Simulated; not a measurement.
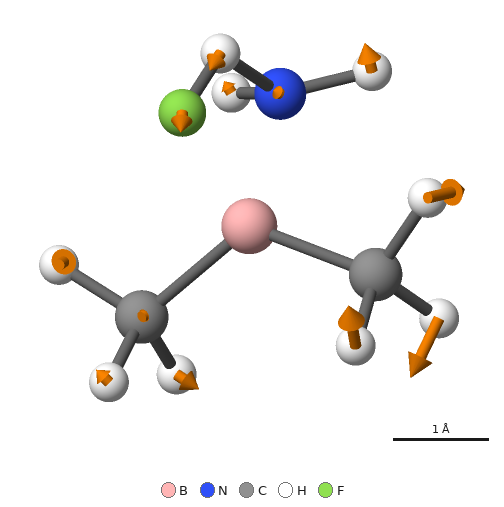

This is a constrained relaxation of C2H9BFN. The starting structure is drawn; orange arrows show the displacements, magnified 5 times. The two geometries are superimposed by the best rigid fit.

Style: ball-and-stick. Shown at a tilt.

The reaction that was planned forms B1–F6, N2–H5 and breaks B1–N2, H5–F6 (atoms numbered from 1 in input order).

Theory: RKS PBE0-D4/def2-SVP. Settings: held fixed: the distance between atoms 1 (B) and 6 (F), the distance between atoms 2 (N) and 5 (H), the distance between atoms 1 (B) and 2 (N), the distance between atoms 5 (H) and 6 (F), counting from 1; force threshold 0.08 eV/Å; at most 120 steps.

> Which element moves most?

Hydrogen: up to 0.14 Å, against 0.05 Å for fluorine.

> What happened in the run?

An H atom moves most after the best rigid fit: 0.14 Å. Largest moves by element: H 0.14 Å, F 0.05 Å, N 0.02 Å, C 0.02 Å, B 0.01 Å. Some distances before and after: C–H 1.088 → 1.103 Å, H–N 1.004 → 1.016 Å, B–C 1.584 → 1.574 Å. The optimiser took 4 steps. The run took of the order of 80 core-seconds on a shared host.
